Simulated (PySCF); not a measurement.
# CO$_{2}$: NMR shielding calculation

The run: NMR shielding calculation of CO$_{2}$, SMILES O=C=O. Method and program: GIAO WP04/pcSseg-2 NMR shielding, non-relativistic, IEF-PCM chloroform (PySCF 2.14.0).

The geometry comes from this level: PBE0-D3(BJ)/def2-TZVP. Figures and captions count atoms from 1; the log counts them from 0 in places.

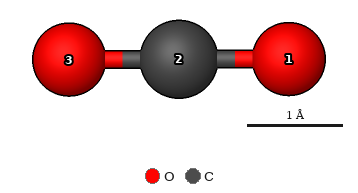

Figure 1. The input geometry (ball-and-stick view, seen on its broad side; atoms are numbered from 1 in the order of the input).

**Input**
```
{"job": {"kind": "nmr", "xc": "WP04", "basis": "pcSseg-2", "pop": false, "solvent": "chloroform"}, "charge": 0, "multiplicity": 1}
O     -1.183283     0.301517    -0.051585
C     -0.062113     0.016621    -0.061972
O      1.058886    -0.268107    -0.072358
```

The first line tells a small driver script what to run in PySCF; the rest is the geometry in Å.

Launched with:
```bash
OMP_NUM_THREADS=1 python <driver script> task.json out
```

**The program's output**
```
coarse grid: 3264 points
cycle   1  E = -192.0817562243  dE =  7.034e-01  |g| = 1.212e+00  |ddm| = 1.479e+00
cycle   2  E = -191.4984398688  dE =  5.833e-01  |g| = 2.176e+00  |ddm| = 1.325e+00
cycle   3  E = -192.3160686109  dE = -8.176e-01  |g| = 1.197e-01  |ddm| = 9.991e-01
cycle   4  E = -192.3190038055  dE = -2.935e-03  |g| = 3.368e-02  |ddm| = 1.160e-01
cycle   5  E = -192.3192202042  dE = -2.164e-04  |g| = 3.927e-03  |ddm| = 2.265e-02
cycle   6  E = -192.3192211305  dE = -9.263e-07  |g| = 2.777e-03  |ddm| = 2.292e-03
final grid: 33624 points
cycle   7  E = -192.3154031841  dE = -1.831e-05  |g| = 1.001e-02  |ddm| = 2.979e-02
cycle   8  E = -192.3153241367  dE =  7.905e-05  |g| = 2.342e-02  |ddm| = 1.238e-02
cycle   9  E = -192.3154196828  dE = -9.555e-05  |g| = 2.422e-03  |ddm| = 8.890e-03
cycle  10  E = -192.3154207026  dE = -1.020e-06  |g| = 1.398e-04  |ddm| = 9.743e-04
cycle  11  E = -192.3154207058  dE = -3.176e-09  |g| = 1.359e-05  |ddm| = 5.866e-05
cycle  12  E = -192.3154207058  dE = -2.262e-11  |g| = 3.289e-06  |ddm| = 9.460e-06
```

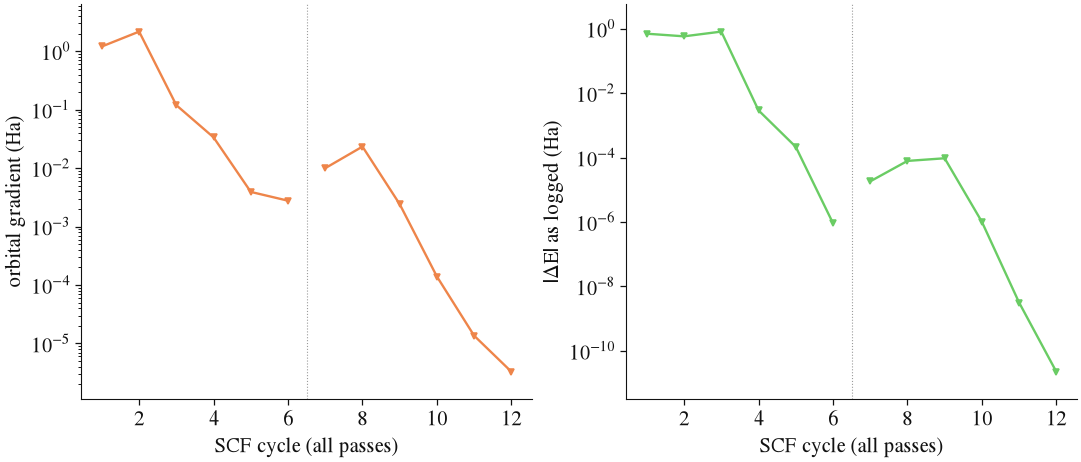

Figure 2. Convergence of the self-consistent field: orbital gradient and size of the energy change against the SCF cycle. The dotted line marks the change from a coarse to the final integration grid. The first 6 cycles use a coarse grid, the final grid takes over at cycle 7, and the field converges after 12 cycles in all.

```
converged SCF energy = -192.3154207058

GIAO shielding tensors (ppm)
atom      isotropic    diamagn.    paramagn.     s11        s22        s33       span
  0 O      204.958     390.433    -185.475     98.909     98.911    417.056    318.147
  1 C       43.552     265.777    -222.225    -77.592    -77.592    285.839    363.431
  2 O      204.902     390.429    -185.528     98.823     98.825    417.057    318.234
```

**Summary**

- outcome: converged
- total energy: −192.315421 hartree
- HOMO: −11.85 eV
- LUMO: −1.51 eV
- dipole moment: 0.00 D
- isotropic shielding, O: 204.9 to 205.0 ppm
- isotropic shielding, C: 43.6 ppm
- hardware: 1 CPU thread, shared host
- wall time: 1.9 s
- peak memory: 0.37 GiB

Hardware: one thread of Arm Neoverse V1. The machine was shared with other jobs.
